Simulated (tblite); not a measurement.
# Run report: GeNH₅S₂, dissociation calculation

The run: dissociation calculation of GeNH₅S₂, SMILES [NH2][GeH2][S]S. Method and program: GFN2-xTB, U-SCC (tblite 0.8.0).

The geometry comes from this level: GFN2-xTB.

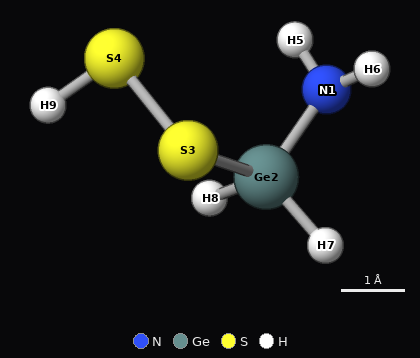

The input geometry (ball-and-stick view, seen at a tilt; atoms are numbered from 1 in the order of the input). Sticks mark near contacts.

Results in brief

```csv
quantity,value
outcome,converged
total energy,−13.923039 hartree
basis functions,36
largest force,0.035 eV/Å
HOMO,−10.37 eV
LUMO,−7.15 eV
dipole moment,1.41 D
hardware,"1 thread of Intel Xeon @ 2.50GHz (Skylake/Cascade Lake), 189 GiB of memory available, shared host"
peak memory,0.069 GiB
```

Input file (job.py)
```python
import json
import numpy as np
from tblite.interface import Calculator

symbols = ["N", "Ge", "S", "S", "H", "H", "H", "H", "H"]
numbers = np.array([7, 32, 16, 16, 1, 1, 1, 1, 1])
positions = np.array([  # bohr
    [-0.189369, 1.617587, -2.758263],
    [0.957864, -1.097780, -1.056981],
    [1.890217, -0.289771, 3.037149],
    [-1.659350, 0.770252, 4.227450],
    [-1.877896, 2.336438, -2.221033],
    [1.025195, 3.067158, -3.022258],
    [3.341092, -1.968433, -2.322662],
    [-1.145911, -3.007159, -1.151524],
    [-2.341824, -1.428255, 5.268141],
])

def run(atoms, charge, uhf):
    calc = Calculator("GFN2-xTB", numbers[atoms], positions[atoms], charge=charge, uhf=uhf)
    calc.set("verbosity", 0)
    calc.add("spin-polarization", 1.0)
    return calc.singlepoint()

result = run(list(range(len(numbers))), 0, 0)
a, b = [0, 1, 2, 3, 4, 6, 7, 8], [5]  # atoms on either side of the bond
channels = [[0, 1, 0, 1], [1, 0, -1, 0]]  # charge and unpaired electrons of a, then of b
print(f"whole molecule: E = {result.get('energy'):.8f} Eh")
print("fragment a:", " ".join(symbols[i] for i in a), "  fragment b:", " ".join(symbols[i] for i in b))
de = []
for qa, na, qb, nb in channels:
    ea, eb = run(a, qa, na).get("energy"), run(b, qb, nb).get("energy")
    de.append(float(ea + eb - result.get("energy")))
    print(f"a({qa:+d}, {na}) + b({qb:+d}, {nb}): E(a) = {ea:.6f}, E(b) = {eb:.6f} Eh, snapping energy {de[-1] * 2625.4996:.3f} kJ/mol")
out = {k: np.asarray(result.get(k)).tolist() for k in ("energy", "gradient", "charges", "dipole", "orbital-energies", "orbital-occupations")}
out.update(symbols=symbols, positions=(positions * 0.529177210903).tolist(), snap=de)
json.dump(out, open("results.json", "w"))
```

Launched with:
```bash
python job.py
```

What the program printed
```
whole molecule: E = -13.92303861 Eh
fragment a: N Ge S S H H H H   fragment b: H
a(+0, 1) + b(+0, 1): E(a) = -13.334480, E(b) = -0.429295 Eh, snapping energy 418.146 kJ/mol
a(+1, 0) + b(-1, 0): E(a) = -12.834550, E(b) = -0.610747 Eh, snapping energy 1254.312 kJ/mol
```

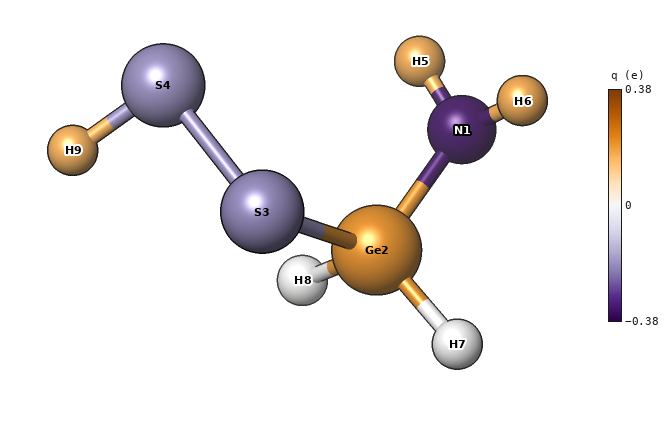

Mulliken charges, as the colour of each atom (ball-and-stick view, seen at a tilt; atoms are numbered from 1 in the order of the input). By element: N −0.36, Ge +0.22, S −0.19 and H 0.00 to +0.18 e.

Time and hardware: the tblite run behind this (9 atoms in its input) took 0.41 s (wall time) on one thread of Intel Xeon at 2.5 GHz (Skylake/Cascade Lake). The machine was shared, so the time is rough.
